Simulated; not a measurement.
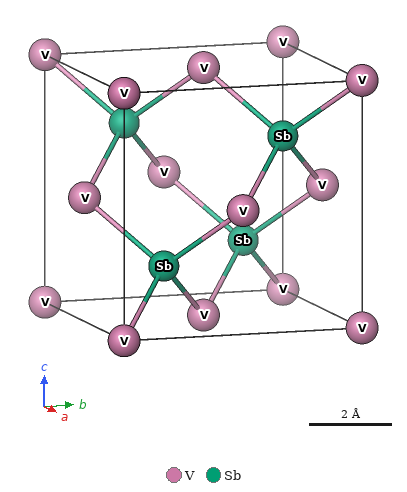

Figure 1. The structure as given in the input (ball-and-stick view of the cell 4 times as large as that of the calculation, set on its symmetry axes, seen slightly off an axis). An atom can appear more than once, as a periodic image. Near neighbours in the periodic cell (some may lie outside the picture): V has 4 Sb at 2.68 Å; Sb has 4 V at 2.68 Å.

# Single-point calculation of VSb

System: VSb (F-43m, 2 atoms in the cell).
Method: DFT, PBE, plane waves, PAW, Ueff = 4 eV on V f.

The structure was built on a prototype by a generator; it need not be a known phase.

### Input file
```yaml
crystal:
  lattice:
    - [0.0, 3.0889821325, 3.0889821325]
    - [3.0889821325, 0.0, 3.0889821325]
    - [3.0889821325, 3.0889821325, 0.0]
  atoms:
    - { symbol: V, position: [0.0, 0.0, 0.0], spin: 1.0 }
    - { symbol: Sb, position: [0.25, 0.25, 0.25] }
basis:
  ecutwfc: 420
  ecutrho_ratio: 4
kpoints:
  mp_grid: { grid: [12, 12, 12] }
hamiltonian:
  xc: pbe
  hubbard: { sites: [{ species: V, l: f, u_eff: 4.0 }] }
scf:
  occupations: { method: gaussian, width: 0.05 }
  max_iter: 75
output:
  forces: true
  stress: true
magnetization:
  spin_polarized: true
```

Hardware: 2 threads of Arm Neoverse V2, 24 GiB of memory available, shared host.

Run as:
```bash
dft run input.yaml --threads 2 --pin off --max-ram 2662MiB --backend cpu --events-out ev --progress --plain --runs-dir out
```

### What the program printed
```
Error: inconsistent input (hamiltonian.hubbard.sites[].l, hamiltonian.hubbard.sites[].shell): the file of V doesn't list 4f, and it can't be added: PBE doesn't bind the shell 4f of the free atom, whose level lies at +1.07 eV. Type an atom or ion with it (hamiltonian.pseudopotentials.projection_atoms), take another file or name another shell
```

### Outcome

| quantity | value |
| --- | --- |
| outcome | refused by the program |
| space group (tolerance 0.01 Å) | F-43m (216) |

### What went wrong

This input holds a deliberate fault: a U on a shell that isn't there (`hamiltonian.hubbard`). The program refused the input: “inconsistent input (hamiltonian.hubbard.sites[].l, hamiltonian.hubbard.sites[].shell): the file of V doesn't list 4f, and it can't be added: PBE doesn't bind the shell 4f of the free atom, whose level lies at +1.07 eV …”

The run behind this (2 atoms in its input) lasted 0.09 s of wall time on 2 threads of Arm Neoverse V2. The machine was shared with other jobs. The program was a development build.
